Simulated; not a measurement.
# One shape, several levels: doublet [SiH2]+

We compute a comparison of 6 runs (U-r2SCAN/3-21G, U-revPBE/3-21G, UPBE0/3-21G, U-revPBE/cc-pVDZ, UBLYP/cc-pVDZ, RPA@PBE/cc-pVDZ) of doublet [SiH2]+. 

The calculation is run with an electronic-structure code.

61 further runs of the same task are left out: 61 set aside as unsound or not needed.

## Step 1: The system as given

[SiH2]+ has 3 atoms, charge +1, and is taken as a doublet. SMILES of the parent species: `[SiH2]`. Geometry: relaxed at PBE0-D4/def2-TZVP. That shape belongs to the parent species and isn't relaxed for this state.

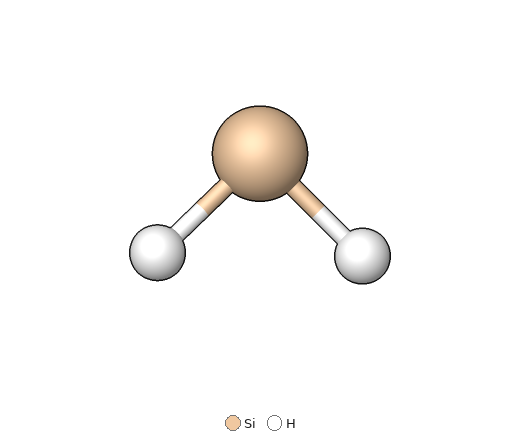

The structure, seen from a chosen angle (silicon light orange, hydrogen white).

## Step 2: The energy at U-r2SCAN/3-21G (run 1)

Contents of run.yaml:

```yaml
crystal:
  periodic: [false, false, false]
  atoms:
    - {symbol: Si, position_ang: [-0.491200, 0.468600, -0.213600]}
    - {symbol: H, position_ang: [0.840300, 0.578600, 0.522500]}
    - {symbol: H, position_ang: [-0.349100, -1.047200, -0.308900]}
basis:
  gaussian: {orbitals: 3-21G.json}
total_charge: 1
magnetization: {spin_polarized: true, initial_magnetization: 1}
hamiltonian: {xc: r2scan}
accuracy: high
```

The basis set 3-21G is read from a file made from the Basis Set Exchange's data (not shown).

Run with:

```
$ dft run run.yaml --threads 1 --pin off --max-ram 2610MiB --events-out events.jsonl --progress --plain --runs-dir runs
```

The program printed:

```text
Warning: RAYON_NUM_THREADS=1 ignored (pool sized by the plan → 1); use --threads N
Functional definition: r2SCAN
  name "r2SCAN"
  parameter k0 = 0.174
  parameter k1 = 0.065
  parameter a1 = 4.9479
  exchange = r2scan_x(k0 = k0, k1 = k1, a1 = a1)
  correlation = r2scan_c
329 factors; integrals over basis functions are off by at most 4.0e-9 eV
mean field evaluation 1: about -7854.6991 eV, gradient 5.9e0 eV
mean field evaluation 2: about -7854.8781 eV, gradient 4.0e0 eV
mean field evaluation 4: about -7855.0477 eV, gradient 5.2e-2 eV
mean field evaluation 8: about -7855.0335 eV, gradient 3.0e-3 eV
mean field evaluation 16: about -7855.0335 eV, gradient 6.4e-8 eV
mean field -7855.03354685 eV, -288.6671585136 hartree, gradient 6.3e-8 eV, S^2 0.751161; 0 other end points of the search recorded, 0 dependent functions left out
reference -7855.03354829 eV, -288.6671585666 hartree; 8, 7 occupied and 9, 10 virtual orbitals, 329 factors
Total energy: -7855.03354829 eV, -288.6671585666 hartree
```

Wall time 2.4 s (1 thread of Arm Neoverse V1, shared host); peak memory 0.15 GiB.

## Step 3: The energy at U-revPBE/3-21G (run 2)

Contents of input.yaml:

```yaml
crystal:
  periodic: [false, false, false]
  atoms:
    - {symbol: Si, position_ang: [-0.491200, 0.468600, -0.213600]}
    - {symbol: H, position_ang: [0.840300, 0.578600, 0.522500]}
    - {symbol: H, position_ang: [-0.349100, -1.047200, -0.308900]}
basis:
  gaussian:
    orbitals: 3-21G.json
total_charge: 1
magnetization:
  spin_polarized: true
  initial_magnetization: 1
hamiltonian:
  xc: {name: revPBE}
accuracy: high
```

The basis set 3-21G is read from a file made from the Basis Set Exchange's data (not shown).

Run with:

```
$ dft run input.yaml --threads 1 --pin off --max-ram 2610MiB --events-out events.jsonl --progress --plain --runs-dir runs
```

The program printed:

```text
Warning: RAYON_NUM_THREADS=1 ignored (pool sized by the plan → 1); use --threads N
Functional definition: revPBE
  name "revPBE"
  parameter kappa = 1.245
  parameter beta = 0.06672455060314922
  exchange = pbe_x(kappa = kappa, mu = beta*pi^2/3)
  correlation = pbe_c(beta = beta)
329 factors; integrals over basis functions are off by at most 4.0e-9 eV
mean field evaluation 1: about -7854.3476 eV, gradient 7.4e0 eV
mean field evaluation 2: about -7854.4881 eV, gradient 6.0e0 eV
mean field evaluation 4: about -7854.8790 eV, gradient 7.5e-2 eV
mean field evaluation 8: about -7854.8682 eV, gradient 5.0e-4 eV
mean field evaluation 16: about -7854.8682 eV, gradient 3.1e-8 eV
mean field -7854.86816311 eV, -288.6610807735 hartree, gradient 3.0e-8 eV, S^2 0.750589; 0 other end points of the search recorded, 0 dependent functions left out
reference -7854.86816590 eV, -288.6610808760 hartree; 8, 7 occupied and 9, 10 virtual orbitals, 329 factors
Total energy: -7854.86816590 eV, -288.6610808760 hartree
```

It took 0.99 s on 1 thread of Arm Neoverse V1, shared host; peak memory 0.097 GiB.

## Step 4: A single-point energy at UPBE0/3-21G (run 3)

Contents of input.yaml:

```yaml
crystal:
  periodic: [false, false, false]
  atoms:
    - symbol: Si
      position_ang: [-0.491200, 0.468600, -0.213600]
    - symbol: H
      position_ang: [0.840300, 0.578600, 0.522500]
    - symbol: H
      position_ang: [-0.349100, -1.047200, -0.308900]
basis:
  gaussian:
    orbitals: 3-21G.json
total_charge: 1
magnetization:
  spin_polarized: true
  initial_magnetization: 1
hamiltonian:
  xc: pbe0
accuracy: high
```

The basis set 3-21G is read from a file made from the Basis Set Exchange's data (not shown).

Run with:

```
$ dft run input.yaml --threads 1 --pin off --max-ram 2610MiB --events-out events.jsonl --progress --plain --runs-dir runs
```

The program printed:

```text
Warning: RAYON_NUM_THREADS=1 ignored (pool sized by the plan → 1); use --threads N
Functional definition: PBE0
  name "PBE0"
  parameter a = 0.25
  parameter kappa = 0.804
[... 1 set-up line as earlier in the session ...]
  exchange = (1 - a)*pbe_x(kappa = kappa, mu = beta*pi^2/3) + a*exact_x
[... 1 set-up line as earlier in the session ...]
329 factors; integrals over basis functions are off by at most 4.0e-9 eV
mean field evaluation 1: about -7852.7072 eV, gradient 5.4e0 eV
mean field evaluation 2: about -7852.9343 eV, gradient 2.7e0 eV
mean field evaluation 4: about -7853.0093 eV, gradient 5.0e-2 eV
mean field evaluation 8: about -7853.0020 eV, gradient 6.4e-4 eV
mean field evaluation 16: about -7853.0020 eV, gradient 2.1e-7 eV
mean field -7853.00198066 eV, -288.5924998332 hartree, gradient 2.1e-8 eV, S^2 0.750925; 0 other end points of the search recorded, 0 dependent functions left out
reference -7853.00198234 eV, -288.5924998949 hartree; 8, 7 occupied and 9, 10 virtual orbitals, 329 factors
Total energy: -7853.00198234 eV, -288.5924998949 hartree
```

It took 1 s on 1 thread of Arm Neoverse V1, shared host; peak memory 0.097 GiB.

Runs 4 to 5 aren't shown in full; the table further down has their settings and results.

## Step 5: A single-point energy at RPA@PBE/cc-pVDZ (run 6)

Contents of input.yaml:

```yaml
crystal:
  periodic: [false, false, false]
  atoms:
    - {symbol: Si, position_ang: [-0.491200, 0.468600, -0.213600]}
    - {symbol: H, position_ang: [0.840300, 0.578600, 0.522500]}
    - {symbol: H, position_ang: [-0.349100, -1.047200, -0.308900]}
basis:
  gaussian: {orbitals: cc-pVDZ}
total_charge: 1
magnetization: {spin_polarized: true, initial_magnetization: 1}
hamiltonian: {xc: {name: PBE}}
correlation: {method: rpa, frozen_orbitals: {H: 0, Si: 5}}
accuracy: high
```

Run with:

```
$ dft run input.yaml --threads 1 --pin off --max-ram 2610MiB --events-out events.jsonl --progress --plain --runs-dir runs
```

The program printed:

```text
Warning: RAYON_NUM_THREADS=1 ignored (pool sized by the plan → 1); use --threads N
Functional definition: PBE
  name "PBE"
[... 4 set-up lines as earlier in the session ...]
554 factors; integrals over basis functions are off by at most 3.2e-9 eV
mean field evaluation 1: about -7892.9093 eV, gradient 1.1e1 eV
mean field evaluation 2: about -7892.8941 eV, gradient 1.1e1 eV
mean field evaluation 4: about -7894.1171 eV, gradient 1.7e0 eV
mean field evaluation 8: about -7894.1432 eV, gradient 2.9e-2 eV
mean field evaluation 16: about -7894.1432 eV, gradient 7.6e-6 eV
mean field -7894.14322618 eV, -290.1044127196 hartree, gradient 8.0e-8 eV, S^2 0.751761; 0 other end points of the search recorded, 0 dependent functions left out
5 core orbitals not correlated: weight in the atoms' cores, before any rotation towards them, 1.000 or more for the frozen orbitals, at most 0.000 for the correlated occupied ones
reference -7883.08254751 eV, -289.6979402759 hartree; 3, 2 occupied and 20, 21 virtual orbitals, 554 factors
Total energy: -7887.48511290 eV, -289.8597315698 hartree
```

It took 1.6 s on 1 thread of Arm Neoverse V1, shared host; peak memory 0.12 GiB.

## Step 6: The series

```
run             level  frozen core orbitals  energy (Eh)   ⟨S²⟩  wall time
  1    U-r2SCAN/3-21G                     –  -288.667159  0.751      2.4 s
  2    U-revPBE/3-21G                     –  -288.661081  0.751     0.99 s
  3       UPBE0/3-21G                     –  -288.592500  0.751        1 s
  4  U-revPBE/cc-pVDZ                     –  -290.204846  0.752      1.3 s
  5     UBLYP/cc-pVDZ                     –  -290.260471  0.752      1.3 s
  6   RPA@PBE/cc-pVDZ                     5  -289.859732  0.752      1.6 s
```

## Step 7: Summary of results

| quantity | value |
| --- | --- |
| run 6: total energy | -289.85973 Eh |
| run 6: RPA correlation energy (valence) | -161.8 mEh |
| run 6: ⟨S²⟩ of the reference determinant | 0.752 |

Totals of different functionals can't be ranked against each other. All runs together took 8.7 s, the longest 2.4 s.
